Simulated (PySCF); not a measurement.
# Run report: C2H9GeNS, NMR shielding calculation

C2H9GeNS, SMILES C[NH][GeH2][S]C, computed with GIAO LC-wPBE/pcSseg-1 NMR shielding, non-relativistic, gas phase (PySCF 2.14.0).

The geometry comes from this level: GFN2-xTB. It belongs to a series of runs on one base structure; here: LC-wPBE/pcSseg-1; guess huckel. Figures and captions count atoms from 1; the log counts them from 0 in places.

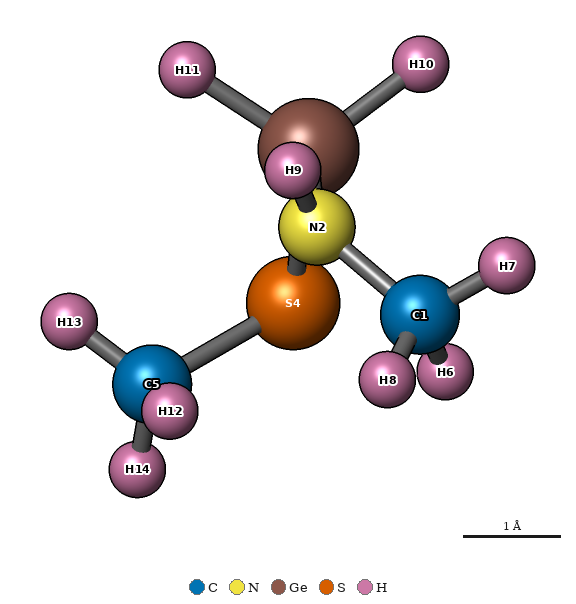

The structure as given in the input (ball-and-stick view, seen at a tilt; atoms are numbered from 1 in the order of the input). Sticks mark near contacts.

The input:
```
{"job": {"kind": "nmr", "xc": "LC-wPBE", "basis": "pcSseg-1", "pop": false, "scf": {"guess": "huckel"}}, "charge": 0, "multiplicity": 1}
C     -1.687138     1.063055    -0.160211
N     -0.942270     0.234241     0.775029
Ge    -0.271213    -1.401564     0.316162
S      1.159015    -1.065705    -1.327140
C      2.227139     0.159775    -0.495965
H     -1.242036     0.957339    -1.149595
H     -2.744869     0.790021    -0.231861
H     -1.619521     2.110791     0.140456
H     -1.344362     0.283988     1.700684
H     -1.255586    -2.457390    -0.156552
H      0.406813    -1.854954     1.589241
H      1.626386     0.997784    -0.156163
H      2.736192    -0.308154     0.341691
H      2.950774     0.490301    -1.232832
```

The first line tells a small driver script what to run in PySCF; the rest is the geometry in Å.

Hardware: 1 CPU thread, shared host.

Launch command:
```bash
OMP_NUM_THREADS=1 python <driver script> task.json out
```

Output:
```
final grid: 106544 points
cycle   1  E = -2610.0817156996  dE = -1.317e+00  |g| = 1.935e+00  |ddm| = 3.358e+00
cycle   2  E = -2610.4198838549  dE = -3.382e-01  |g| = 1.341e+00  |ddm| = 2.124e+00
cycle   3  E = -2610.8813251486  dE = -4.614e-01  |g| = 1.312e-01  |ddm| = 1.061e+00
cycle   4  E = -2610.8843497268  dE = -3.025e-03  |g| = 6.318e-02  |ddm| = 1.416e-01
cycle   5  E = -2610.8850407239  dE = -6.910e-04  |g| = 1.321e-02  |ddm| = 4.879e-02
cycle   6  E = -2610.8850853784  dE = -4.465e-05  |g| = 3.896e-03  |ddm| = 1.964e-02
cycle   7  E = -2610.8850910912  dE = -5.713e-06  |g| = 1.157e-03  |ddm| = 6.447e-03
cycle   8  E = -2610.8850915223  dE = -4.311e-07  |g| = 3.687e-04  |ddm| = 1.705e-03
cycle   9  E = -2610.8850915695  dE = -4.715e-08  |g| = 1.669e-04  |ddm| = 6.914e-04
cycle  10  E = -2610.8850915774  dE = -7.972e-09  |g| = 3.729e-05  |ddm| = 2.673e-04
cycle  11  E = -2610.8850915782  dE = -7.753e-10  |g| = 1.104e-05  |ddm| = 9.265e-05
converged SCF energy = -2610.8850915782

GIAO shielding tensors (ppm)
atom      isotropic    diamagn.    paramagn.     s11        s22        s33       span
  0 C      160.883     242.927     -82.044    136.368    154.547    191.734     55.366
  1 N      263.819     323.279     -59.459    218.376    263.754    309.328     90.951
  2 Ge    1350.947    2756.456   -1405.509   1192.091   1360.446   1500.303    308.212
  3 S      731.521    1058.001    -326.480    610.539    662.606    921.418    310.879
  4 C      179.142     250.752     -71.610    168.708    174.135    194.583     25.874
  5 H       28.880      29.978      -1.099     23.086     29.398     34.155     11.069
  6 H       29.242      28.349       0.893     23.616     26.666     37.445     13.829
  7 H       29.065      28.822       0.243     23.791     26.374     37.029     13.238
  8 H       32.254      33.153      -0.899     21.455     30.022     45.283     23.828
  9 H       26.587      28.826      -2.239     19.432     21.303     39.027     19.595
 10 H       27.011      29.745      -2.735     20.365     21.927     38.740     18.375
 11 H       29.394      31.852      -2.458     22.094     29.869     36.219     14.124
 12 H       29.922      30.151      -0.229     24.048     27.418     38.300     14.252
 13 H       29.972      28.938       1.035     23.854     26.660     39.403     15.549
```

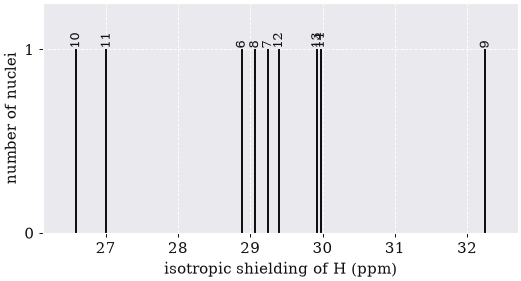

Isotropic shieldings of the hydrogen nuclei in this fixed geometry, labelled by atom number; shielding grows to the right, so chemical shift grows to the left. The least shielded is H10 (26.6 ppm), the most shielded H9 (32.3 ppm).

Key numbers:

```tsv
quantity	value
outcome	converged
total energy	−2610.885092 hartree
HOMO	−9.44 eV
LUMO	2.99 eV
dipole moment	2.10 D
isotropic shielding, C	160.9 to 179.1 ppm
isotropic shielding, N	263.8 ppm
isotropic shielding, Ge	1350.9 ppm
isotropic shielding, S	731.5 ppm
isotropic shielding, H	26.6 to 32.3 ppm
wall time	27 s
peak memory	0.76 GiB
```

Notes:

Settings chosen away from the usual ones: LC-wPBE/pcSseg-1; guess huckel. Spin–orbit coupling is left out, which matters for the heavy atoms.

Hardware used: one thread of Arm Neoverse V2. The machine was shared with other jobs.
